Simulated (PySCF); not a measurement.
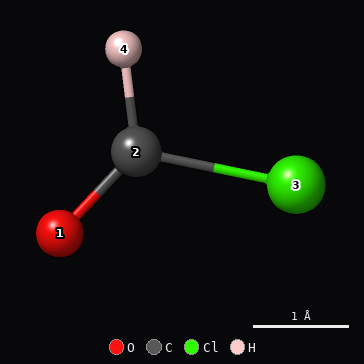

This is the input geometry for a relaxation of CHClO. A ball-and-stick model, seen face on.

The start comes from GFN2-xTB. Its atoms were then displaced at random by about 0.01 Å.

All numbers below come from PBE0-D3(BJ)/def2-SVP geometry optimisation, gas phase (PySCF 2.14.0, density-fitted response routines).

```xyz
4

O    -0.8399   -0.9873   -0.0026
C    -0.1798   -0.0060   -0.0080
Cl    1.5415   -0.0744   -0.0138
H    -0.4838    1.0423   -0.0087
```

Q: Predict the outcome.

A: The atom that moves furthest after the best rigid fit is Cl3 (0.049 Å). By element the largest moves are Cl 0.049 Å, H 0.031 Å, O 0.030 Å, C 0.013 Å. Some distances before and after: C2–Cl3 1.723 → 1.765 Å, C2–H4 1.091 → 1.109 Å. Among the angles between lasting bonds that change: O1–C2–H4 129.9° → 126.2°, O1–C2–Cl3 121.7° → 124.0°. Over 6 geometry steps the energy falls by 1.06 kcal/mol.

Final geometry:

```xyz
4

O    -0.8650   -0.9717   -0.0023
C    -0.1734   -0.0171   -0.0085
Cl    1.5905   -0.0752   -0.0139
H    -0.5141    1.0385   -0.0083
```

Timing: the PBE0-D3(BJ)/def2-SVP geometry optimisation behind this (4 atoms in its input) took 6.4 s of wall time on one thread of Arm Neoverse N1, with a peak memory of 0.27 GiB. The host was shared, so the time is rough.
